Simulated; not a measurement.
```yaml
crystal:
  periodic: [false, false, false]
  atoms:
    - {symbol: C, position_ang: [-0.861528, 0.517820, -0.791352]}
    - {symbol: Si, position_ang: [0.654165, -0.005325, 0.110704]}
    - {symbol: O, position_ang: [0.266023, -0.801277, 1.707602]}
    - {symbol: H, position_ang: [-0.970839, 0.416758, -1.867023]}
    - {symbol: H, position_ang: [-1.703063, 0.991524, -0.293315]}
    - {symbol: H, position_ang: [1.495918, 1.160861, 0.480111]}
    - {symbol: H, position_ang: [1.430939, -0.912406, -0.780479]}
    - {symbol: H, position_ang: [-0.292702, -1.579170, 1.682564]}
basis:
  gaussian: {orbitals: def2-TZVPP}
magnetization: {spin_polarized: true, initial_magnetization: 1}
hamiltonian: {xc: r2scan, dispersion: d4}
```

Geometry: moved along internal coordinates away from the minimum.

Work out the structure from the coordinates.

Formula CH5OSi. Its SMILES string is `[CH2][SiH2]O`. It has no ring. Among its groups: Si–H bond, Si–O bond. It is an open-shell species. Coordination: 1 C trigonal planar; 1 Si tetrahedral; 1 O bent.

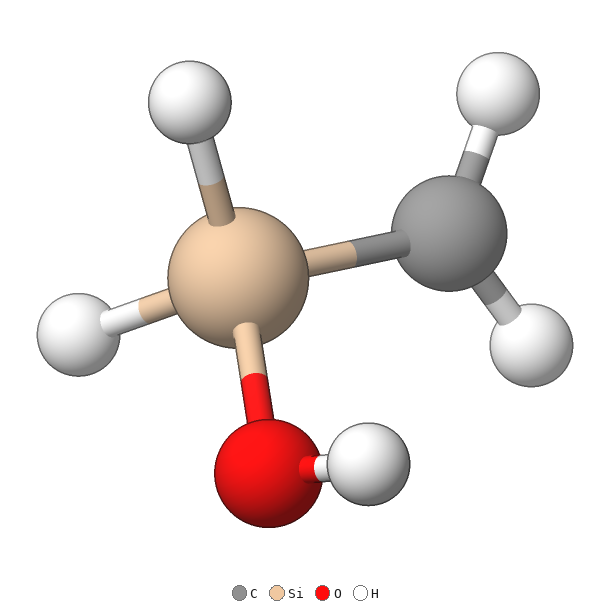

Figure made from data computed with an electronic-structure code.

Timing: the r2SCAN-D4/def2-TZVPP run behind this (8 atoms in its input) needed 5.5 s of wall time on 4 threads (processor not recorded). The program was a development build.
